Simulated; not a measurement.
# Stack of 2H-WSe2 under Zr2CS2 MXene, upper layer turned by 180° in a perpendicular field, part 3 of 4

What dipole does a perpendicular field induce in the stack of 2H-WSe2 under Zr2CS2 MXene, upper layer turned by 180°? A positive field points along +c.

Plane-wave DFT, PBE-D3(BJ), built-in PAW (the session's first sound run).

So far. Step 7 (Atoms held, field -0.3 V/Å): The dipole is -0.285 e·Å, -0.227 e·Å from its value without field.

### Step 8. Response, atoms held

This step: plane-wave DFT, PBE-D3(BJ), built-in PAW; response to a field along the normal, atoms held.

The dipoles give the slope, and the difference of two potentials shows where the field is screened.

Numbers from this step:

```yaml
equivalent_conductor_thickness_p_eps_0ae: 13.82 Å
distance_between_the_outer_atoms: 11.94 Å
```

Table of dipole of the cell by applied field:

```tsv
applied field (V/Å)	dipole of the cell (e·Å)
-0.300	-0.285
-0.100	-0.134
0.000	-0.0582
0.100	0.0175
0.500	0.320
```

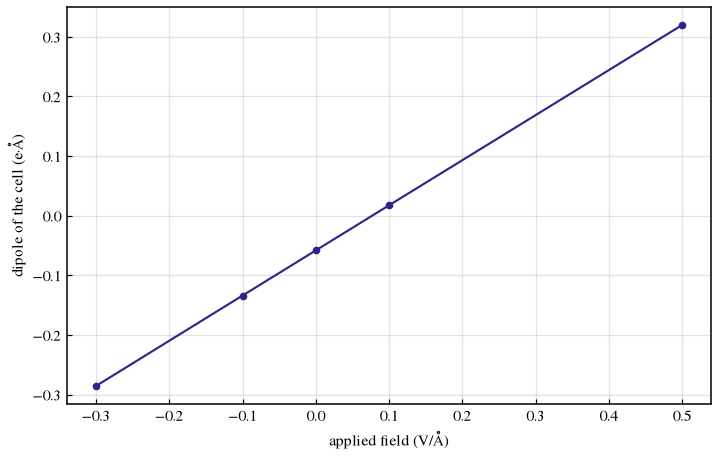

Dipole of the cell against applied field.

Local field over the applied field, running mean. From the potentials at -0.1 and 0.1 V/Å; running mean over 2.5 Å. Local field over applied field against z:

```tsv
z (Å)	local field over applied field
5	0.995
6	0.960
7	0.786
8	0.455
9	0.146
10	0.0394
11	0.0257
12	0.0269
13	0.0366
14	0.0356
15	0.0189
16	0.00813
17	0.00761
18	0.0211
19	0.0292
20	0.0404
21	0.183
22	0.530
23	0.857
24	0.981
25	0.998
```

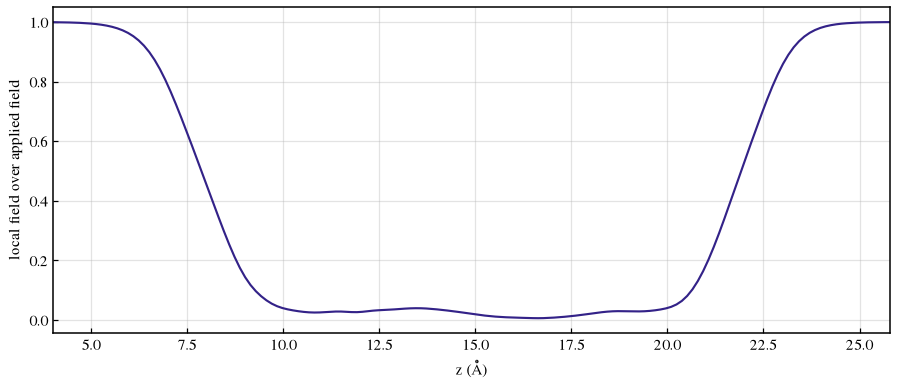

Local field over applied field, plotted against z.

The induced electron density oscillates, so the rows of the table below give means over windows of 2 Å about each position, cut where the curve ends. Its maxima inside the range that stand out by 2 % of the span (Å: e/Å³ per V/Å): 7.9: 0.00352, 10.7: 0.00104, 11.6: 4.6e-4, 14.4: 3.7e-4, 17.0: 1.6e-4, 19.8: 6.4e-4, 20.9: -6.4e-4. Its minima: 10.1: -0.00100, 11.1: -6.3e-4, 12.5: -3.8e-4, 16.1: -8.1e-5, 18.0: -3.5e-4, 20.7: -8.2e-4, 21.8: -0.00389.

Electrons, planar mean, per unit field. The induced electron density by z; means over each step:

```tsv
z (Å)	induced electron density (e/Å³ per V/Å)
6	3.3e-4
8	0.00218
10	1.9e-4
12	-7.0e-5
14	1.1e-4
16	3.2e-7
18	-1.4e-4
20	-8.0e-5
22	-0.00236
24	-1.7e-4
```

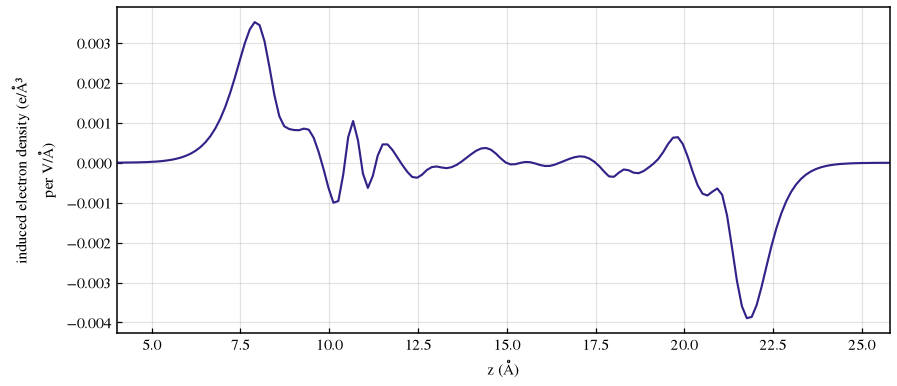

Induced electron density, plotted against z.

By hand: between -0.1 and 0.1 V/Å the dipole changes by 0.1513 e·Å, a slope of 0.7567 e·Å²/V. A perfect conductor of thickness t has p = ε₀AEt, so t = 180.95 × 0.7567 / 9.909 = 13.82 Å (e/ε₀ = 180.95 V·Å, A in Å²).

The induced dipole is that of a conductor 13.82 Å thick.

### Step 9. Relaxing in the field, field 0.1 V/Å

This step: plane-wave DFT, PBE-D3(BJ), built-in PAW.

Now the atoms may follow the field. A weak field makes forces of meV/Å to tens of meV/Å, so the force tolerance is set well below the usual one.

Contents of input.yaml:

```yaml
crystal:
  lattice:
    - [3.3826690345, 0.0, 0.0]
    - [-1.6913345173, 2.9294773165, 0.0]
    - [0.0, 0.0, 29.9389645483]
  atoms:
    - { symbol: Se, position: [0.3333333333, 0.6666666667, 0.3006115988] }
    - { symbol: W, position: [0.0, 0.0, 0.3557063918] }
    - { symbol: Se, position: [0.3333333333, 0.6666666667, 0.410526401] }
    - { symbol: S, position: [0.0, 0.0, 0.5031960659] }
    - { symbol: Zr, position: [0.6666666667, 0.3333333333, 0.5568428356] }
    - { symbol: C, position: [0.3333333333, 0.6666666667, 0.6011335077] }
    - { symbol: Zr, position: [0.0, 0.0, 0.6460633702] }
    - { symbol: S, position: [0.6666666667, 0.3333333333, 0.6993884012] }
kpoints:
  mp_grid: { grid: [12, 12, 1] }
hamiltonian:
  xc: pbe
  dispersion: d3bj
scf:
  occupations: { method: fermi_dirac, width: 0.02585 }
  convergence: { dr2_threshold: 1.0e-10 }
efield:
  axis: 3
  dipole_correction: true
  ramp_position: 0.97
  ramp_width: 0.06
  amplitude: 0.1
relax:
  f_tol: 0.001
  max_steps: 60
output:
  write_potential: true
  write_density: true
  volumetric_format: npy
```

Started as:

```console
> dft run input.yaml --threads 4 --pin off --max-ram 6144MiB --backend cpu --events-out ev --progress --plain --runs-dir out
```

Numbers of over 12 decimals in the logs are rounded to 6 here.

Output:

```text
[...]
Crystal: 8 atoms, lattice volume = 296.679 Å³
Basis set: ecut = 420 eV, 5813 PW (Γ), exchange–correlation on 48×48×432 points (8 copies of the dense FFT grid, shifted against one another)
Bands: 52, of which v1, the nominal top of the filled ones, is band 43 counted from 1 (42 counted from 0)
Symmetry: 6 space group operations
[...]
k-points: 19 of 144 (time reversal used)
[...]
SCF iter   1: F=—  HF=-31760.846328 eV  |F-HF|=—  |Δ(HF+E_count)|=         —  Δρ=5.67e-2  dr2=1.01e2  ethr=3.10e-3  p=0.078 e·Å  D=4.75e-2 V/Å  ΔV_dip=-1.42 eV  dr2_dipole=3.69e1  V_vac-E_F(+/−)=7.78/6.46 eV  ⟨swp⟩=8.5  Hψ=4114  notcnv=0
[...]
SCF iter  19: F=-31756.156923 eV  HF=-31756.156923 eV  |F-HF|=7.28e-12  |Δ(HF+E_count)|=  4.91e-10  Δρ=6.36e-8  dr2=2.29e-11  ethr=1.00e-12  p=0.015 e·Å  D=8.97e-3 V/Å  ΔV_dip=-0.27 eV  dr2_dipole=6.13e-13  V_vac-E_F(+/−)=6.86/4.38 eV  ⟨swp⟩=8.0  Hψ=5196  notcnv=0
SCF 1 converged in 19 iterations: F = -31756.156923 eV  dr2 = 2.29e-11
[...]
relax step   1: F+E_penalty+E_count = -31756.15692285 eV  Δ(F+E_penalty+E_count) = +0.000e0 eV  max|allowed force component| = 1.859e-2 eV/Å  Δτ_max = 0.0000 Å  (19 SCF iters, accepted)
[...]
SCF iter  11: F=-31756.156865 eV  HF=-31756.156865 eV  |F-HF|=3.27e-11  |Δ(HF+E_count)|=  2.66e-10  Δρ=5.81e-8  dr2=2.29e-11  ethr=1.00e-12  p=0.015 e·Å  D=9.23e-3 V/Å  ΔV_dip=-0.28 eV  dr2_dipole=7.36e-13  V_vac-E_F(+/−)=6.85/4.38 eV  ⟨swp⟩=7.9  Hψ=5171  notcnv=0
SCF 2 converged in 11 iterations: F = -31756.156865 eV  dr2 = 2.29e-11
relax step   2: F+E_penalty+E_count = -31756.15686497 eV  Δ(F+E_penalty+E_count) = +5.788e-5 eV  max|allowed force component| = 1.653e-2 eV/Å  Δτ_max = 0.0114 Å  (11 SCF iters, rejected (line search))
SCF iter   1: F=—  HF=-31756.157066 eV  |F-HF|=—  |Δ(HF+E_count)|=         —  Δρ=3.84e-4  dr2=5.56e-4  ethr=6.97e-6  p=0.015 e·Å  D=9.23e-3 V/Å  ΔV_dip=-0.28 eV  dr2_dipole=4.30e-5  V_vac-E_F(+/−)=6.86/4.39 eV  ⟨swp⟩=2.7  Hψ=1864  notcnv=0  defer=57
[...]
SCF iter  10: F=-31756.156945 eV  HF=-31756.156945 eV  |F-HF|=4.73e-11  |Δ(HF+E_count)|=  4.58e-10  Δρ=9.23e-8  dr2=3.41e-11  ethr=1.00e-12  p=0.015 e·Å  D=9.07e-3 V/Å  ΔV_dip=-0.27 eV  dr2_dipole=9.78e-12  V_vac-E_F(+/−)=6.86/4.38 eV  ⟨swp⟩=7.0  Hψ=5832  notcnv=0
SCF 3 converged in 10 iterations: F = -31756.156945 eV  dr2 = 3.41e-11
relax step   3: F+E_penalty+E_count = -31756.15694548 eV  Δ(F+E_penalty+E_count) = -2.262e-5 eV  max|allowed force component| = 5.123e-3 eV/Å  Δτ_max = 0.0036 Å  (10 SCF iters, accepted)
[...]
relax step   4: F+E_penalty+E_count = -31756.15694703 eV  Δ(F+E_penalty+E_count) = -1.552e-6 eV  max|allowed force component| = 2.760e-3 eV/Å  Δτ_max = 0.0003 Å  (7 SCF iters, accepted)
SCF iter   1: F=—  HF=-31756.157006 eV  |F-HF|=—  |Δ(HF+E_count)|=         —  Δρ=1.54e-5  dr2=4.83e-7  ethr=1.48e-8  p=0.015 e·Å  D=9.10e-3 V/Å  ΔV_dip=-0.27 eV  dr2_dipole=3.59e-8  V_vac-E_F(+/−)=6.86/4.38 eV  ⟨swp⟩=2.0  Hψ=1691  notcnv=0  defer=57
[...]
SCF iter   6: F=-31756.156948 eV  HF=-31756.156948 eV  |F-HF|=8.00e-11  |Δ(HF+E_count)|=  4.84e-10  Δρ=1.24e-7  dr2=8.78e-11  ethr=1.00e-12  p=0.015 e·Å  D=9.12e-3 V/Å  ΔV_dip=-0.27 eV  dr2_dipole=4.00e-12  V_vac-E_F(+/−)=6.86/4.38 eV  ⟨swp⟩=8.0  Hψ=6544  notcnv=0
SCF 5 converged in 6 iterations: F = -31756.156948 eV  dr2 = 8.78e-11
relax step   5: F+E_penalty+E_count = -31756.15694755 eV  Δ(F+E_penalty+E_count) = -5.253e-7 eV  max|allowed force component| = 1.134e-4 eV/Å  Δτ_max = 0.0003 Å  (6 SCF iters, accepted)
[...]
the band table was solved once a step of the walk had ended and its energy, with any forces and stress, was formed, with the checks that follow a solve (5295 applications of the Hamiltonian). They found nothing against the state; the energy, forces and stress were not computed again (output.eigenvalues in the input reference)
[...]
SCF converged after 6 iterations
Free energy (F): -31756.156948 eV
[...]
Internal energy: -31756.156177 eV  (E = F + TS)
E sigma→0 (E₀):  -31756.156562 eV
Entropy (-TS):   -0.000770 eV (-0.096 meV/atom)
Fermi energy:    2.824913 eV
Dipole field:    D = 0.009122 V/Å  (p = 0.014956 e·Å, saw-weighted, corrected)
Work function:   not extracted (applied field tilts the vacuum); planar V_es + V_field profile in the machine report
[...]
--- Forces (eV/Å), atoms counted from 1 ---
  atom   1  Se     0.00000000     0.00000000    -0.00003505
  atom   2  W     -0.00000000    -0.00000000     0.00006059
  atom   3  Se     0.00000000     0.00000000    -0.00010981
  atom   4  S      0.00000000     0.00000000     0.00004911
  atom   5  Zr    -0.00000000    -0.00000000     0.00000455
  atom   6  C      0.00000000     0.00000000    -0.00004026
  atom   7  Zr     0.00000000     0.00000000    -0.00004341
  atom   8  S     -0.00000000    -0.00000000     0.00011333
  max |Σ_I F_I| component: 9.53e-7 eV/Å
--- Band table (eV; the first three rows and the last of 19) ---
  k-point 0: bands = [... 39 lower, 2.1310, 3.0078, 3.3182, 3.3182, 4.2562, 4.2562, 4.4286, 5.4821, ... 5 higher]
  k-point 1: bands = [... 39 lower, 2.2927, 2.5921, 2.9142, 2.9559, 4.1419, 4.5945, 4.7209, 5.2710, ... 5 higher]
  k-point 2: bands = [... 39 lower, 1.6373, 2.2466, 2.4990, 2.5056, 3.6710, 4.9014, 5.0281, 5.0694, ... 5 higher]
  k-point 18: bands = [... 39 lower, 0.6826, 0.6976, 0.7292, 2.7190, 4.0155, 5.3866, 5.6276, 5.6348, ... 5 higher]
--- Relaxed structure (5 steps of the walk, 4 accepted, 0 SCFs on fresh bases) ---
  F+E_penalty+E_count = -31756.15694755 eV   max|allowed force component| = 1.134e-4 eV/Å
  atoms:
    - { symbol: Se, position: [0.333333, 0.666667, 0.300714] }
    - { symbol: W, position: [-1.8442961228747342e-17, -3.241188280947404e-17, 0.355799] }
    - { symbol: Se, position: [0.333333, 0.666667, 0.410611] }
    - { symbol: S, position: [-1.855564119540299e-17, -3.235554282614538e-17, 0.503117] }
    - { symbol: Zr, position: [0.666667, 0.333333, 0.556810] }
    - { symbol: C, position: [0.333333, 0.666667, 0.601059] }
    - { symbol: Zr, position: [-1.8530652573605177e-17, -3.2368037137044474e-17, 0.646022] }
    - { symbol: S, position: [0.666667, 0.333333, 0.699337] }
```

Elapsed: 34 s, on 4 threads of Arm Neoverse V2, shared host; peak memory 0.81 GiB.

No atom moved by 0.005 Å in the relaxation.

Numbers from this step:

- energy at zero smearing: -31756.1566 eV
- dipole along the normal: 0.01496 e·Å

The relaxation took 5 steps and lowered the energy by 2.5e-5 eV; the largest force on the free atoms ends at 1.1e-4 eV/Å.

The dipole is 0.0150 e·Å, 0.0731 e·Å from its value without field.

### Step 10. Field on, atoms free, field -0.1 V/Å

The opposite sign, again from the field-free geometry; the difference of the two cancels what relaxes without a field.

input.yaml, as its differences from that of step 9:

```diff
@@ -27,3 +27,3 @@
   ramp_width: 0.06
-  amplitude: 0.1
+  amplitude: -0.1
 relax:
```

Output:

```text
[...]
Crystal: 8 atoms, lattice volume = 296.679 Å³
Basis set: ecut = 420 eV, 5813 PW (Γ), exchange–correlation on 48×48×432 points (8 copies of the dense FFT grid, shifted against one another)
Bands: 52, of which v1, the nominal top of the filled ones, is band 43 counted from 1 (42 counted from 0)
Symmetry: 6 space group operations
[...]
- { symbol: W, position: [-1.8503379270366383e-17, -3.2381673788664066e-17, 0.355707] }
    - { symbol: Se, position: [0.333333, 0.666667, 0.410493] }
    - { symbol: S, position: [-1.850977537379324e-17, -3.237847573695059e-17, 0.503187] }
    - { symbol: Zr, position: [0.666667, 0.333333, 0.556846] }
    - { symbol: C, position: [0.333333, 0.666667, 0.601160] }
[...]
- { symbol: S, position: [0.666667, 0.333333, 0.699429] }
[key lines of the parts left out:]
SCF converged after 9 iterations
Free energy (F): -31756.169009 eV
Fermi energy:    2.826557 eV
Dipole field:    D = -0.082704 V/Å  (p = -0.135597 e·Å, saw-weighted, corrected)
```

Wall time 35 s (4 threads); peak memory 0.81 GiB; 2.2 min of CPU time.

No atom moved by 0.005 Å in the relaxation.

This step gave:

```
energy at zero smearing : -31756.1686 eV
dipole along the normal : -0.1356 e·Å
```

The relaxation took 5 steps and lowered the energy by 3.6e-5 eV; the largest force on the free atoms ends at 1.7e-4 eV/Å.

The dipole is -0.136 e·Å, -0.0774 e·Å from its value without field.

### Step 11. Response, atoms relaxed

This step: plane-wave DFT, PBE-D3(BJ), built-in PAW; response to a field along the normal, atoms relaxed.

The same analysis on the two relaxed runs holds the ionic part too; their mesh is coarser, so small differences from the held value can come from that.

This step gave:

| Quantity | Value |
| --- | --- |
| equivalent conductor thickness p/(ε₀AE) | 13.75 Å |

Table of dipole of the cell by applied field:

```tsv
applied field (V/Å)	dipole of the cell (e·Å)
-0.1000	-0.136
0.1000	0.0150
```

The local field over applied field oscillates, so the rows of the table below give means over windows of 1 Å about each position, cut where the curve ends. Its maxima inside the range that stand out by 2 % of the span (Å: value): 10.4: 0.0206, 12.5: 0.102, 14.3: 0.193, 15.7: 0.112, 17.2: 0.0868, 18.7: 0.0383. Its minima: 9.8: -0.0602, 11.6: -0.0945, 13.2: 0.0207, 15.1: 0.0325, 16.5: -0.0473, 18.2: -0.00909, 19.4: -0.0662.

Local field over the applied field, running mean. From the potentials at -0.1 and 0.1 V/Å; running mean over 2.5 Å. The local field over applied field by z; means over each step:

```tsv
z (Å)	local field over applied field
5	0.994
6	0.962
7	0.827
8	0.460
9	0.168
10	-0.0247
11	-0.0185
12	-0.00548
13	0.0446
14	0.131
15	0.0673
16	0.0469
17	0.0328
18	0.00865
19	-0.00831
20	0.0519
21	0.211
22	0.543
23	0.793
24	0.973
25	0.998
```

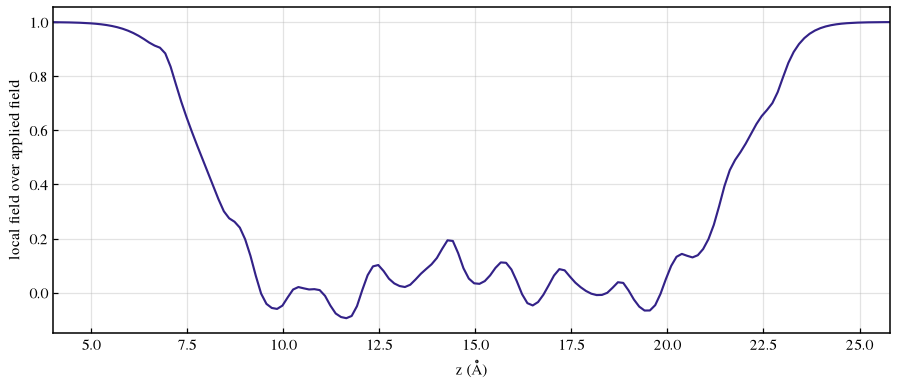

Local field over applied field, plotted against z.

The induced electron density oscillates, so the rows of the table below give means over windows of 2 Å about each position, cut where the curve ends. Its maxima inside the range that stand out by 2 % of the span (Å: e/Å³ per V/Å): 9.3: 0.0609, 11.1: 0.0155, 12.5: 0.0688, 16.2: 0.00351, 17.6: 0.00343, 20.2: 0.00473. Its minima: 8.7: -0.0634, 10.1: -0.0171, 12.1: -0.0696, 15.7: -0.00267, 17.0: -0.00189, 18.4: -0.00556, 21.6: -0.00985.

Electrons, planar mean, per unit field. Table of induced electron density by z; means over each step:

```tsv
z (Å)	induced electron density (e/Å³ per V/Å)
6	2.8e-4
8	-0.0131
10	0.00915
12	0.00386
14	0.00450
16	4.1e-4
18	-0.00120
20	0.00119
22	-0.00488
24	-2.0e-4
```

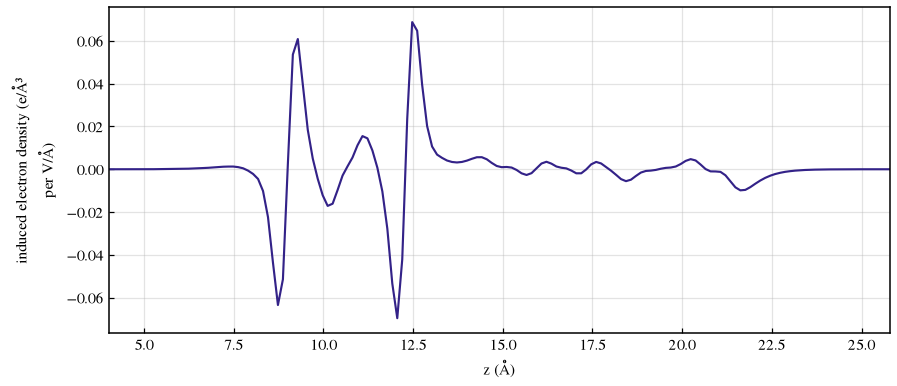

Induced electron density, plotted against z.

The induced dipole is that of a conductor 13.75 Å thick.

[end of part 3 of 4]

[Logs are printed without paths, hosts, clocks, repeated set-up lines and the standing remarks that a program may print on its own settings, such as how far it seeks lower states.]

[Hosts, paths, dates, database ids (printed as entryN), source tags and the programs' standing remarks are cut or masked in the printed files.]

[Maps of the electrostatic potential energy from the program leave out the sawtooth potential of an applied field or a dipole correction, so their vacuum need not be flat; planar profiles and work functions include it.]
